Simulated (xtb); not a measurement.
# C4H5O− (SMILES C#CCC[O-]): GFN2-xTB

Aim: the vertical ionisation energy of C4H5O− at GFN2-xTB, from 2 runs. 

The results are computed with xtb 6.7.1.

3 further runs of the same task are left out: 3 set aside as unsound or not needed.

**1. Starting point**

C4H5O−: 10 atoms, total charge -1, spin state singlet. SMILES: `C#CCC[O-]`. Geometry: relaxed at GFN2-xTB. This is one conformer, not always the lowest.

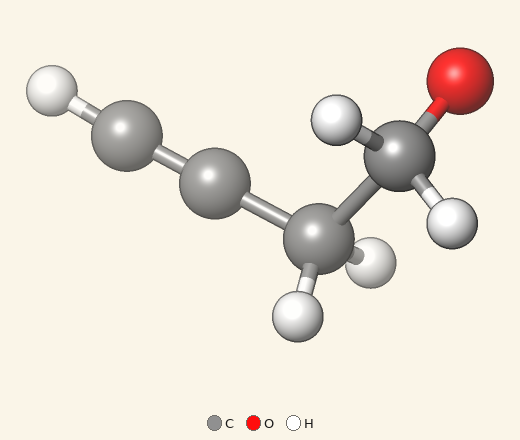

The structure, seen from a chosen angle (carbon grey, oxygen red, hydrogen white).

**2. Energy and forces at GFN2-xTB**

File mol.xyz:

```xyz
10

C     -2.207500     0.576120    -0.322470
C     -1.192760    -0.016730    -0.069710
C      0.031070    -0.678550     0.259090
C      1.343420     0.232170    -0.065670
O      1.714640     0.266810    -1.294880
H     -3.071570     1.116860    -0.575920
H      0.039690    -0.927250     1.327760
H      0.136350    -1.594110    -0.328480
H      2.117740    -0.221230     0.662290
H      1.088910     1.245900     0.407990
```

Started as:

```console
$ xtb -c -1 --gfn 2 --grad --json -- mol.xyz | tee run.log
```

Output:

```text
* xtb version 6.7.1
   ID    Z sym.   atoms
    1    6 C      1-4
    2    8 O      5
    3    1 H      6-10

           -------------------------------------------------
          |                Calculation Setup                |
           -------------------------------------------------

          program call               : xtb -c -1 --gfn 2 --grad --json -- mol.xyz
          coordinate file            : mol.xyz
          omp threads                :                     1

           -------------------------------------------------
          |                 G F N 2 - x T B                 |
           -------------------------------------------------

      * Hamiltonian:
        H0-scaling (s, p, d)           1.850000    2.230000    2.230000
        zeta-weighting                 0.500000
      * Dispersion:
        s8                             2.700000
        a1                             0.520000
        a2                             5.000000
        s9                             5.000000
      * Repulsion:
        kExp                           1.500000    1.000000
        rExp                           1.000000
      * Coulomb:
        alpha                          2.000000
        third order                    shell-resolved
        anisotropic                    true
        a3                             3.000000
        a5                             4.000000
        cn-shift                       1.200000
        cn-exp                         4.000000
        max-rad                        5.000000

          ...................................................
          :                      SETUP                      :
          :.................................................:
          :  # basis functions                  25          :
          :  # atomic orbitals                  25          :
          :  # shells                           15          :
          :  # electrons                        28          :
          :  max. iterations                   250          :
          :  Hamiltonian                  GFN2-xTB          :
          :  restarted?                      false          :
          :  GBSA solvation                  false          :
          :  PC potential                    false          :
          :  electronic temp.          300.0000000     K    :
          :  accuracy                    1.0000000          :
          :  -> integral cutoff          0.2500000E+02      :
          :  -> integral neglect         0.1000000E-07      :
          :  -> SCF convergence          0.1000000E-05 Eh   :
          :  -> wf. convergence          0.1000000E-03 e    :
          :  Broyden damping             0.4000000          :
          :  net charge                         -1          :
          :  unpaired electrons                  0          :
          ...................................................

 iter      E             dE          RMSdq      gap      omega  full diag
   1    -15.4315015 -0.154315E+02  0.655E+00    6.54       0.0  T
   2    -15.4879639 -0.564625E-01  0.352E+00    4.62       1.0  T
   3    -15.4667875  0.211765E-01  0.208E+00    3.03       1.0  T
   4    -15.4924172 -0.256297E-01  0.908E-01    3.15       1.0  T
   5    -15.4968562 -0.443902E-02  0.157E-01    3.44       1.0  T
   6    -15.4969164 -0.602002E-04  0.650E-02    3.42       1.0  T
   7    -15.4969186 -0.211994E-05  0.203E-02    3.41       1.6  T
   8    -15.4969199 -0.138691E-05  0.527E-03    3.42       6.0  T
   9    -15.4969200 -0.120527E-07  0.188E-03    3.42      16.8  T
  10    -15.4969200 -0.192181E-07  0.487E-04    3.42      64.9  T
  11    -15.4969200 -0.158108E-09  0.139E-04    3.42     227.9  T

   *** convergence criteria satisfied after 11 iterations ***

         #    Occupation            Energy/Eh            Energy/eV
      -------------------------------------------------------------
         1        2.0000           -0.4428417             -12.0503
       ...           ...                  ...                  ...
         8        2.0000           -0.2831727              -7.7055
         9        2.0000           -0.2678934              -7.2898
        10        2.0000           -0.2447229              -6.6592
        11        2.0000           -0.2342708              -6.3748
        12        2.0000           -0.2276069              -6.1935
        13        2.0000           -0.1137891              -3.0964
        14        2.0000           -0.1088561              -2.9621 (HOMO)
        15                          0.0169399               0.4610 (LUMO)
        16                          0.0174441               0.4747
        17                          0.2328961               6.3374
        18                          0.2632851               7.1644
        19                          0.3010183               8.1911
       ...                                ...                  ...
        25                          1.5828692              43.0721
      -------------------------------------------------------------
                  HL-Gap            0.1257959 Eh            3.4231 eV
             Fermi-level           -0.0459581 Eh           -1.2506 eV

 SCC (total)                   0 d,  0 h,  0 min,  0.004 sec
 SCC setup                      ...        0 min,  0.000 sec (  2.009%)
 Dispersion                     ...        0 min,  0.000 sec (  1.249%)
 classical contributions        ...        0 min,  0.000 sec (  0.432%)
 integral evaluation            ...        0 min,  0.001 sec ( 14.211%)
 iterations                     ...        0 min,  0.002 sec ( 50.826%)
 molecular gradient             ...        0 min,  0.001 sec ( 27.896%)
 printout                       ...        0 min,  0.000 sec (  3.156%)

         :::::::::::::::::::::::::::::::::::::::::::::::::::::
         ::                     SUMMARY                     ::
         :::::::::::::::::::::::::::::::::::::::::::::::::::::
         :: total energy             -15.258088138961 Eh    ::
         :: gradient norm              0.000447256966 Eh/a0 ::
         :: HOMO-LUMO gap              3.423081904471 eV    ::
         ::.................................................::
         :: SCC energy               -15.496917087353 Eh    ::
         :: -> isotropic ES            0.183531050506 Eh    ::
         :: -> anisotropic ES          0.009260484529 Eh    ::
         :: -> anisotropic XC          0.006043065969 Eh    ::
         :: -> dispersion             -0.005952604317 Eh    ::
         :: repulsion energy           0.238828948392 Eh    ::
         :: add. restraining           0.000000000000 Eh    ::
         :: total charge              -1.000000000000 e     ::
         :::::::::::::::::::::::::::::::::::::::::::::::::::::

           -------------------------------------------------
          |                Property Printout                |
           -------------------------------------------------

    * Orbital Energies and Occupations

         #    Occupation            Energy/Eh            Energy/eV
      -------------------------------------------------------------
         1        2.0000           -0.4428417             -12.0503
         2        2.0000           -0.4214694             -11.4688
         3        2.0000           -0.4032848             -10.9739
         4        2.0000           -0.3652990              -9.9403
         5        2.0000           -0.3515768              -9.5669
         6        2.0000           -0.3179761              -8.6526
         7        2.0000           -0.3151484              -8.5756
         8        2.0000           -0.2831727              -7.7055
         9        2.0000           -0.2678934              -7.2898
        10        2.0000           -0.2447229              -6.6592
        11        2.0000           -0.2342708              -6.3748
        12        2.0000           -0.2276069              -6.1935
        13        2.0000           -0.1137891              -3.0964
        14        2.0000           -0.1088561              -2.9621 (HOMO)
        15                          0.0169399               0.4610 (LUMO)
        16                          0.0174441               0.4747
        17                          0.2328961               6.3374
        18                          0.2632851               7.1644
        19                          0.3010183               8.1911
        20                          0.3299897               8.9795
        21                          0.3780383              10.2869
        22                          0.4054580              11.0331
        23                          0.5198878              14.1469
        24                          0.6272828              17.0692
        25                          1.5828692              43.0721
      -------------------------------------------------------------
                  HL-Gap            0.1257959 Eh            3.4231 eV
             Fermi-level           -0.0459581 Eh           -1.2506 eV

     #   Z          covCN         q      C6AA      α(0)
     1   6 C        1.909    -0.163    35.773     9.659
     2   6 C        1.962    -0.023    31.692     9.091
     3   6 C        3.784    -0.057    21.618     6.623
     4   6 C        3.636     0.206    17.690     6.052
     5   8 O        0.855    -0.730    29.536     7.286
     6   1 H        0.928     0.014     2.830     2.631
     7   1 H        0.924    -0.015     3.328     2.853
     8   1 H        0.924     0.018     2.766     2.601
     9   1 H        0.910    -0.129     6.702     4.050
    10   1 H        0.913    -0.120     6.329     3.935

 Mol. C6AA /au·bohr⁶  :       1301.670674
 Mol. C8AA /au·bohr⁸  :      28819.192936
 Mol. α(0) /au        :         54.780872

Wiberg/Mayer (AO) data.
largest (>0.10) Wiberg bond orders for each atom

 ---------------------------------------------------------------------------
     #   Z sym  total        # sym  WBO       # sym  WBO       # sym  WBO
 ---------------------------------------------------------------------------
     1   6 C    3.966 --     2 C    2.825     6 H    0.977
     2   6 C    3.973 --     1 C    2.825     3 C    1.096
     3   6 C    3.973 --     2 C    1.096     7 H    0.959     8 H    0.958
                             4 C    0.829
     4   6 C    3.975 --     5 O    1.279    10 H    0.918     9 H    0.908
                             3 C    0.829
     5   8 O    1.529 --     4 C    1.279
     6   1 H    0.999 --     1 C    0.977
     7   1 H    1.000 --     3 C    0.959
     8   1 H    1.000 --     3 C    0.958
     9   1 H    0.983 --     4 C    0.908
    10   1 H    0.986 --     4 C    0.918
 ---------------------------------------------------------------------------

Topologies differ in total number of bonds
Writing topology from bond orders to xtbtopo.mol

molecular dipole:
                 x           y           z       tot (Debye)
 q only:       -1.951      -0.609       1.518
   full:       -2.124      -0.638       1.898       7.419
molecular quadrupole (traceless):
                xx          xy          yy          xz          yz          zz
 q only:       -8.542      -1.147       7.151       6.813       1.424       1.391
  q+dip:       -7.015      -4.029       8.087      10.189       1.184      -1.072
   full:       -8.127      -2.572       8.142       9.461       1.453      -0.015

           -------------------------------------------------
          | TOTAL ENERGY              -15.258088138961 Eh   |
          | GRADIENT NORM               0.000447256966 Eh/α |
          | HOMO-LUMO GAP               3.423081904471 eV   |
           -------------------------------------------------

------------------------------------------------------------------------
------------------------------------------------------------------------
 total:
 * wall-time:     0 d,  0 h,  0 min,  0.014 sec
 *  cpu-time:     0 d,  0 h,  0 min,  0.014 sec
 * ratio c/w:     1.000 speedup
 SCF:
 * wall-time:     0 d,  0 h,  0 min,  0.005 sec
 *  cpu-time:     0 d,  0 h,  0 min,  0.005 sec
 * ratio c/w:     0.999 speedup
```

Standard error:

```text
normal termination of xtb
```

It took 0.044 s on 1 thread of Intel Xeon Platinum 8488C (Sapphire Rapids), shared host.

(Continued in part 2 of 2.)
